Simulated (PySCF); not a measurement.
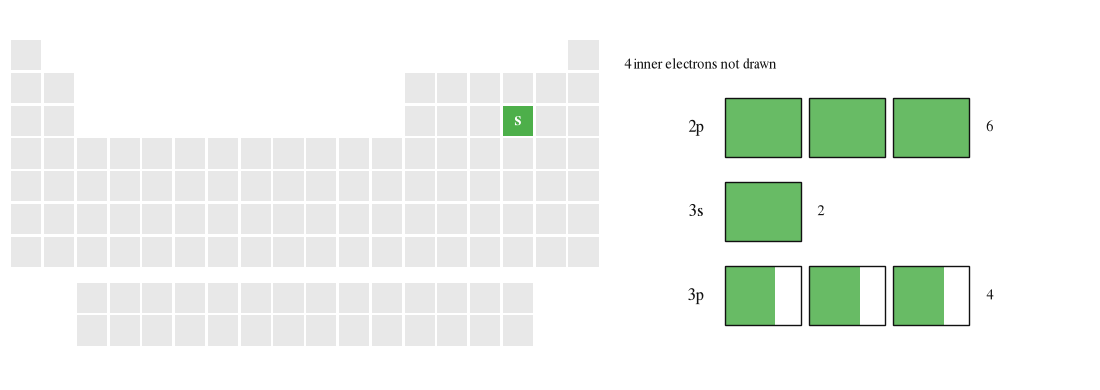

Fig. 1: Left, the place of sulfur in the periodic table; right, the outer shells of the nominal configuration: a box for each of the 2l + 1 orbitals, shaded by the share of the shell that is filled, with the electron count at the right.

**S: atomic calculation**

S, configuration 1s2 2s2 2p6 3s2 3p4, multiplicity 3. Computed at this level: unrestricted HSE06, aug-cc-pVDZ-DK, spin-free X2C-1e, Gaussian nucleus (PySCF).

**Input file**
```python
from pyscf import gto, scf, dft, mp, cc
import basis_set_exchange as bse
mol = gto.M(atom="S 0 0 0", charge=0, spin=2, symmetry="D2h",
            basis=gto.basis.parse(bse.get_basis("aug-cc-pVDZ-DK", elements=["S"], fmt="nwchem")),
            nucmod="G")
mf = dft.UKS(mol, xc="HSE06").sfx2c1e()
mf.irrep_nelec = {'Ag': (3, 3), 'B1u': (2, 1), 'B2u': (2, 2), 'B3u': (2, 1)}
mf.kernel()
```

The script is an equivalent of what the driver set up; the driver started from orbitals of its own, so the log can be shorter than this script's would be, and it computed the properties (radii, ⟨L²⟩, response) afterwards. It held the occupations shell by shell, which the script's counts by irreducible representation don't always enforce.

**The program's output (extracts)**
```
damping factor = 0
level_shift factor = 0
DIIS = <class 'pyscf.scf.diis.CDIIS'>
diis_start_cycle = 1
diis_space = 10
diis_damp = 0
SCF conv_tol = 1e-09
SCF conv_tol_grad = None
number electrons alpha = 9  beta = 7
XC functionals = HSE06
    J. Heyd, G. E. Scuseria, and M. Ernzerhof.,  J. Chem. Phys. 118, 8207 (2003)
    J. Heyd, G. E. Scuseria, and M. Ernzerhof.,  J. Chem. Phys. 124, 219906 (2006)
    A. V. Krukau, O. A. Vydrov, A. F. Izmaylov, and G. E. Scuseria.,  J. Chem. Phys. 125, 224106 (2006)
cycle= 1 E= -399.07618118564  delta_E= -0.00361  |g|= 0.0102  |ddm|= 0.216
cycle= 2 E= -399.07626439963  delta_E= -8.32e-05  |g|= 0.00499  |ddm|= 0.0528
cycle= 3 E= -399.076282374857  delta_E= -1.8e-05  |g|= 0.000943  |ddm|= 0.0223
cycle= 4 E= -399.076283124774  delta_E= -7.5e-07  |g|= 0.000107  |ddm|= 0.00347
cycle= 5 E= -399.07628313959  delta_E= -1.48e-08  |g|= 9.28e-06  |ddm|= 0.000617
cycle= 6 E= -399.076283139737  delta_E= -1.47e-10  |g|= 4.17e-07  |ddm|= 7.77e-05
converged SCF energy = -399.076283139737  <S^2> = 2.0037022  2S+1 = 3.0024671
```

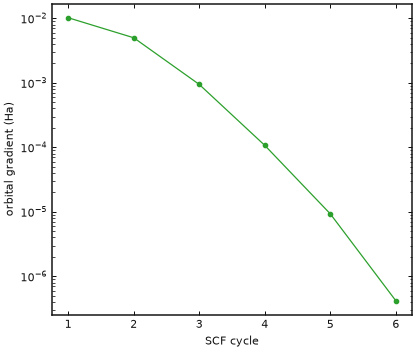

Fig. 2: Convergence: orbital gradient against the SCF cycle. The residual falls at every step. It goes from 0.010 to 4.2×10⁻⁷ in 6 steps.

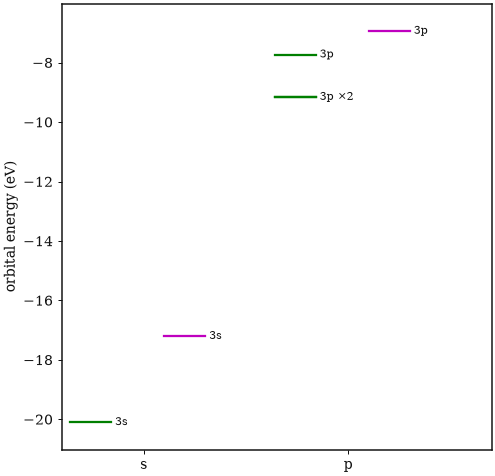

Fig. 3: Orbital energies of the mean field, from the top down to −20.1 eV, by angular momentum, α spin at the left of each column and β at the right; ×n counts the orbitals under one label. The highest filled orbital is 3p β at −6.94 eV, the lowest empty one p β at −4.83 eV.

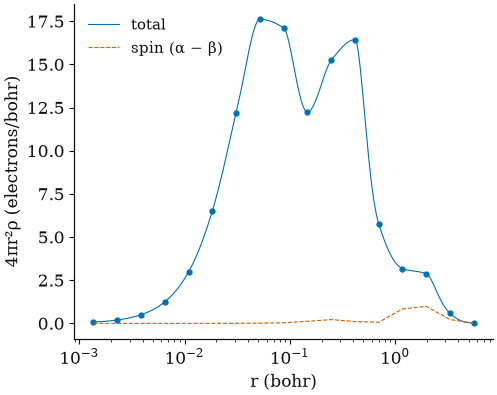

Fig. 4: Spherically averaged radial density 4πr²ρ of the mean field and its spin part; markers are the stored points, which are sparse, and the line is a monotone interpolation between them. The largest stored value is 17.6 electrons/bohr at r = 0.052 bohr. Root-mean-square radii of the shells: 1s 0.112, 2p 0.494, 2s 0.520, 3s 1.83, 3p 2.26 bohr.

**Summary**

| quantity | value |
| --- | --- |
| outcome | converged |
| total energy | −399.076283 hartree |
| ⟨S²⟩ | 2.004 |
| ⟨L²⟩ | 2.01 |
| SCF iterations | 6 |
| hardware | 1 CPU thread, shared host |
| CPU time | 0.91 s (integrals apart) |
